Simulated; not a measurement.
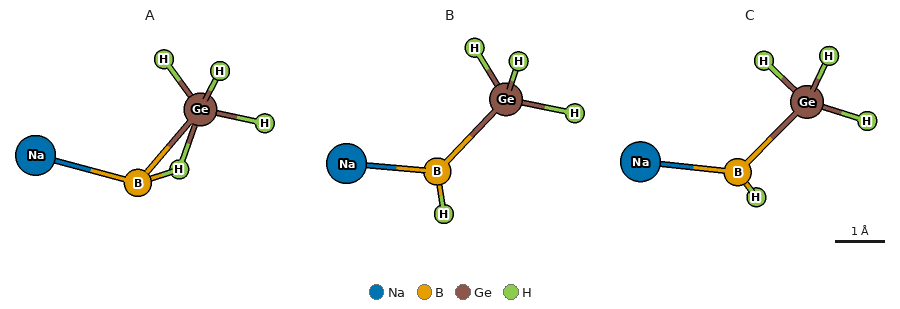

3 geometries from one relaxation of NaBGeH4, in shuffled order. Style: ball-and-stick. Shown at a tilt.

These are results of RKS PBE-D4/def2-SVP, not measurements. (force threshold 0.03 eV/Å; at most 250 steps)

**Order the frames from highest to lowest energy.**

A, C, B. They are steps 0, 4, 10, at +74.6 kcal/mol, +4.58 kcal/mol relative to the last. An H atom moves most after the best rigid fit: 1.18 Å. By element the largest moves are H 1.18 Å, B 0.45 Å, Na 0.29 Å, Ge 0.24 Å. Near-neighbour distances that change, for instance: Ge–H 1.510 → 2.791 Å, B–H 1.564 → 1.229 Å, Ge–H 1.552 → 1.572 Å, B–Na 2.483 → 2.488 Å. Bonds break, among them: Ge–H (1.51 → 2.79 Å). Among the angles between lasting bonds that change: B–Ge–H 109.1° → 115.2°, B–Ge–H 109.5° → 104.0°. The energy falls by 74.6 kcal/mol in 10 geometry steps. The largest force component goes from 5.2 to 0.021 eV/Å.

Cost: the run behind this (7 atoms in its input) took 14 s of wall time on 2 threads of Arm Neoverse V2. Command: `dft run in.yaml --threads 2 --pin off --events-out ev --progress --plain --max-ram 4352MiB`. The host was shared, and the program was a development build.
